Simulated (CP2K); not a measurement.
# Core excitations of thioacetone at the C K edge

The C K edge of one free molecule of thioacetone (C₃H₆S), computed by linear-response time-dependent DFT in CP2K (PBE with 45 % exact exchange, aug-cc-pVDZ basis) at a relaxed geometry; the core level is corrected by the GW2X method. Each line is drawn as a Gaussian of 0.4 eV full width. Dashed lines mark the ionisation thresholds.

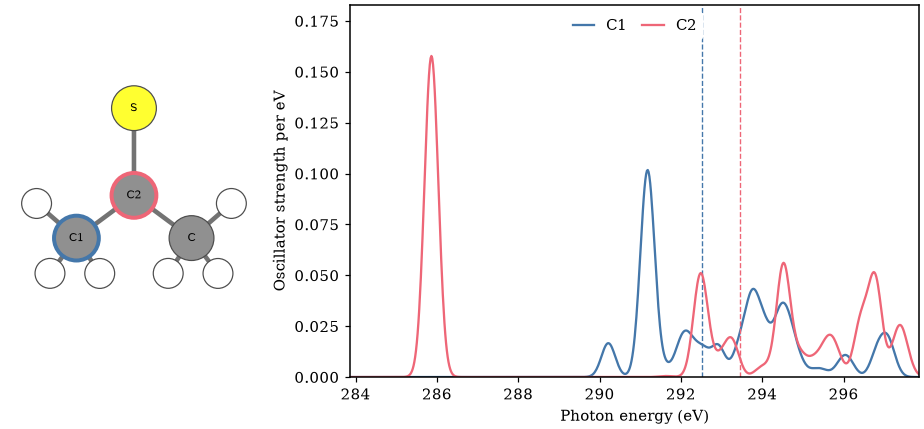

The first maxima lie at 285.9 eV for C2 (bonded to two C and S) and 290.2 eV, a weak one, for C1 (bonded to C and three H). The level of C2 is the deepest: its ionisation energy, 293.5 eV, exceeds that of C1 by 0.9 eV. C1 stands for two atoms with the same bonds; the curves are for one atom. C 1s lines computed in this way lie anywhere from about right to 2.5 eV too high, depending on the molecule; vibrations are left out. Lines above the threshold stand for a continuum and depend on the basis set.

Measured cost: 24 s on 2 threads of Intel Xeon Platinum 8559C (Emerald Rapids), shared host (CP2K, core-level spectrum, PBEh(45%), all-electron, C3H6S, 10 atoms, basis aug-cc-pVDZ).
